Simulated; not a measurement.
# How does a perpendicular field change the gap of a stack? 1T-MgBr2 5 layers, AA; H-type WSe2 3 layers, AA'; and others

A field along the normal shifts the electron levels of the layers of a stack against each other, which can narrow the gap. How much does it do so in these stacks?

**Method.** Plane waves with PAW datasets (the program's set soft_2), functional as listed. Cell and atoms are relaxed without field and then held; the field is the one outside the slab, along the direction from the lower to the upper layer, with a dipole correction. It raises electron energies on the upper side; 18 Å of vacuum. The vacuum step is the upper level less the lower, without field. Each gap is the smaller of those found on the symmetry path and on the k-mesh.

Results:

| stack | functional | outer atoms apart (Å) | vacuum step (eV) | gap, no field (eV) | largest field (V/Å) | gap there (eV) | mean slope (eV per V/Å) |
| --- | --- | --- | --- | --- | --- | --- | --- |
| 1T-MgBr2 5 layers, AA | PBE-D3(BJ) | 28.2 | 0.00 | 4.50 | 0.3 | 2.44 | −6.89 |
| 1T-HfS2 3 layers, AB | PBE-D3(BJ) | 15.1 | 0.00 | 1.01 | 0.4 | 0.21 | −2.01 |
| H-type WTe2 6 layers, AA' | PBE-D3(BJ) | 38.0 | 0.00 | 0.76 | 0.3 | 0.21 | −1.82 |
| H-type MoS2 3 layers, AA' | PBE-D3(BJ) | 15.2 | 0.00 | 1.01 | 0.4 | 0.72 | −0.72 |
| arsenene bilayer, AA' | PBE-D3(BJ) | 6.6 | 0.00 | 1.27 | 0.4 | 0.99 | −0.70 |
| H-type WSSe bilayer, 3R (AB) | PBE-D3(BJ) | 9.5 | +1.30 | 1.06 | 0.4 | 0.80 | −0.67 |
| H-type WSe2 3 layers, AA' | PBE-D3(BJ) | 16.2 | 0.00 | 1.08 | 0.4 | 0.86 | −0.56 |

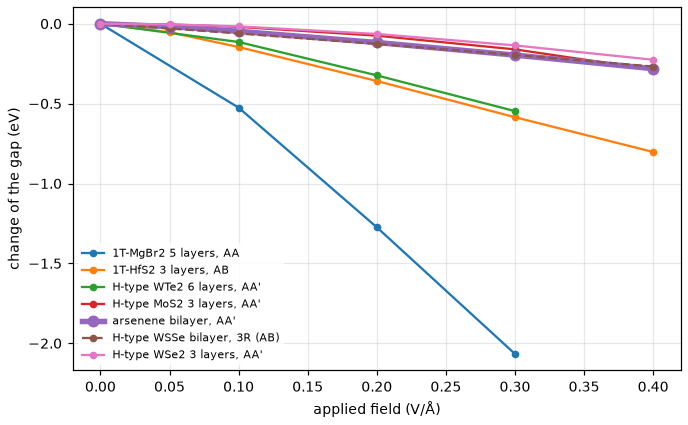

Change of the gap against field.

**Reading.** The mean slope runs from −6.89 (1T-MgBr2 5 layers, AA) to −0.56 eV per V/Å (H-type WSe2 3 layers, AA'). The gap changes in every stack. Unscreened, electron energies at the outer atoms would part by the field times their distance, 28.2 eV per V/Å for 1T-MgBr2 5 layers, AA; its mean slope is 24 % of that, as the stack screens the field and band edges need not sit on the outer layers.

**Limits.** The change need not be linear, and the largest fields differ between rows. Spin-orbit coupling is left out; slopes are formed before rounding. Magnetic stacks, RPBE runs, gaps under 0.3 eV, affinities under 2.5 eV (where a strong field can spill charge into the vacuum) and elements from Hg on are not in this series. A stack with a vacuum step answers the two signs of the field differently. The table is a selection: not every member that was run is listed.

Measured cost of this study's runs, whether or not they are used above (PBE-D3(BJ), cutoff 420 eV), on shared hosts:

| run | formula | atoms | k-mesh | hardware | runs | wall time |
| --- | --- | --- | --- | --- | --- | --- |
| cell relaxation | various | 6 to 18 | 12×12×1 | 4 threads of Arm Neoverse V1 | 5 | 1.8 to 33 min each |
| SCF, bands and DOS | various | 6 to 18 | 12×12×1 to 18×18×1 | 4 threads of Arm Neoverse V1 | 5 | 21 s to 7.2 min each |
| SCF and bands | various | 6 to 18 | 12×12×1 to 18×18×1 | 4 threads of Arm Neoverse V1 | 38 | 22 s to 9 min each |
| cell relaxation | MoS2; As | 4 to 9 | 12×12×1 | 4 threads of Intel Xeon at 2.70GHz | 2 | 60 s to 1.8 min each |
| SCF, bands and DOS | MoS2; As | 4 to 9 | 18×18×1 | 4 threads of Intel Xeon at 2.70GHz | 2 | 15 to 27 s each |
| SCF and bands | MoS2; As | 4 to 9 | 18×18×1 | 4 threads of Intel Xeon at 2.70GHz | 20 | 15 to 30 s each |
